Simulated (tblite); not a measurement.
# Frequency calculation of CHF3W

System: CHF3W (W(CH)F3).
Method: GFN2-xTB harmonic vibrations, gas phase (tblite 0.8.0).

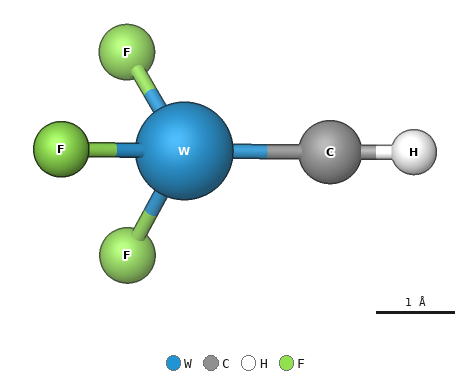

*The input geometry (ball-and-stick view, seen on its broad side). Sticks mark near contacts.*

**Input**
```
{"job": {"kind": "ir", "xc": "GFN2-xTB", "basis": "xTB"}, "charge": 0, "multiplicity": 1}
W      0.416546     0.004411    -0.270542
C     -0.234841    -0.032016     1.569386
H     -0.264868    -0.051890     2.655389
F      1.403337     0.039369    -1.783827
F     -0.658190     1.339442    -1.076931
F     -0.655738    -1.295335    -1.136624
```

The first line tells a small driver script what to run in tblite; the rest is the geometry in Å.

Run on 1 CPU thread, shared host.

Launch command:
```bash
OMP_NUM_THREADS=1 python <driver script> task.json out
```

**What the program printed**
```
mode    cm-1     km/mol
  1     124.5     48.12
  2     136.0     13.25
  3     186.3     68.11
  4     197.9      2.48
  5     245.3     49.18
  6     340.4    101.69
  7     358.6     81.21
  8     464.1     60.58
  9     730.4     15.44
 10     760.9     11.82
 11     867.9     25.04
 12    3025.3     12.13
ZPE 44.488  H(298)-E 65.495  G(298)-E -40.442 kJ/mol  S 355.31 J/(mol K)
```

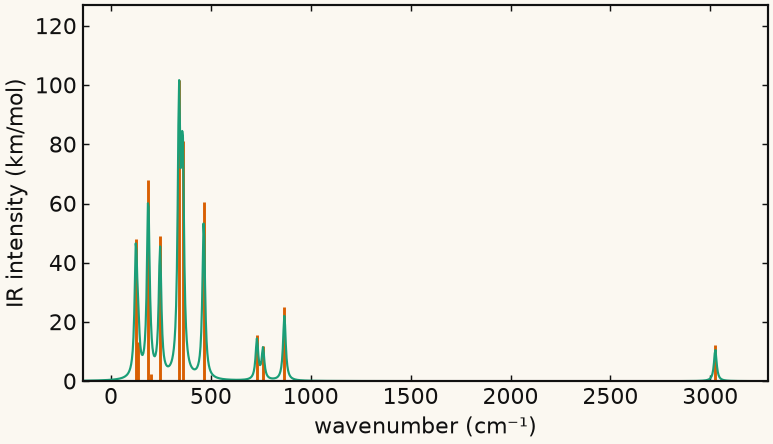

*Harmonic infrared spectrum, unscaled: sticks (degenerate modes added up, dark ones marked on the axis) with a Lorentzian envelope of 16 cm⁻¹ full width, scaled to the tallest stick.*

12 modes from 124 to 3025 cm⁻¹, none imaginary. The strongest line is at 340 cm⁻¹ (102 km/mol). All modes, in cm⁻¹ (km/mol): 124 (48), 136 (13.2), 186 (68), 198 (2.5), 245 (49), 340 (102), 359 (81), 464 (61), 730 (15.4), 761 (11.8), 868 (25), 3025 (12.1).

**Summary**

- outcome: converged
- total energy: −526.3858 eV
- zero-point energy: 10.6330 kcal/mol
- peak memory: 0.18 GiB

The GFN2-xTB harmonic vibrations run behind this (6 atoms in its input) took 0.15 s (wall time) on one thread of Intel Xeon 6975P-C. The machine was shared, so the time is rough.
